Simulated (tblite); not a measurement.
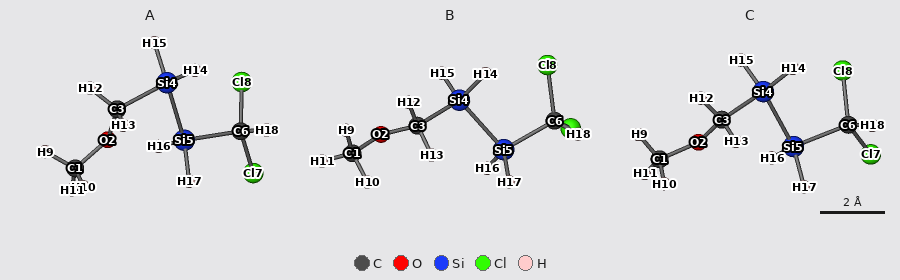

3 geometries from one relaxation of C3H10Cl2OSi2, in shuffled order. The picture is a ball-and-stick view, seen at a tilt.

These are results of GFN2-xTB geometry optimisation, gas phase in tblite 0.8.0, not measurements. 

> Put them in the order of the run, from the start to the converged end.

B, C, A. They are steps 0, 65, 173, at +0.783 eV, +0.072 eV relative to the last. The energy falls by 0.783 eV in 173 geometry steps. The atom that moves furthest after the best rigid fit is H11 (2.03 Å). By element the largest moves are H 2.03 Å, Cl 1.56 Å, C 1.02 Å, Si 0.92 Å, O 0.86 Å. Near-neighbour distances that change, for instance: O2–Si5 4.078 → 2.628 Å, Si4–Cl8 3.133 → 3.776 Å, Si5–C6 1.873 → 1.943 Å, Si4–Si5 2.263 → 2.320 Å. Among the angles between lasting bonds that change: C3–Si4–Si5 111.0° → 94.0°, Si5–Si4–H14 106.3° → 120.4°, Si5–C6–H18 104.8° → 115.9°. Among other motions, groups turn about C3–Si4 by about 65°, Si5–C6 by about 50°. Cost: 3.2 s on 1 thread of Arm Neoverse N1, on a shared host.
